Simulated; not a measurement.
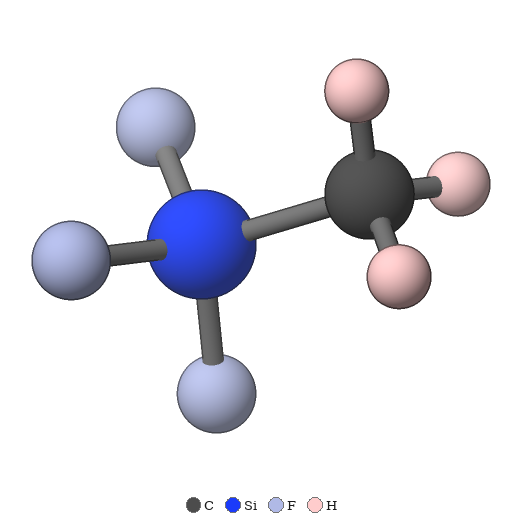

Computed geometry: PBE0-D4/def2-TZVP optimisation. No frequency run is at hand to confirm it as a minimum.

Give the structural formula.

SMILES: C[Si](F)(F)F

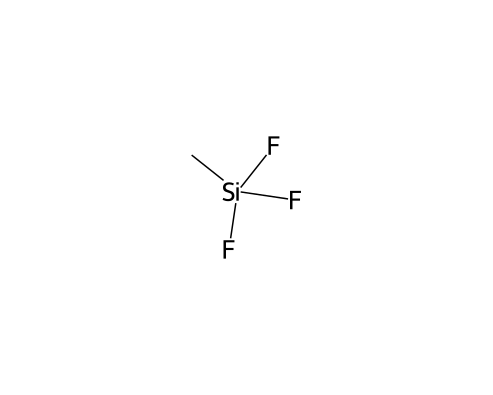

Run time: the PBE0-D4/def2-TZVP relaxation behind this (8 atoms in its input) took 16 s on 4 threads (processor not recorded). The program was a development build.
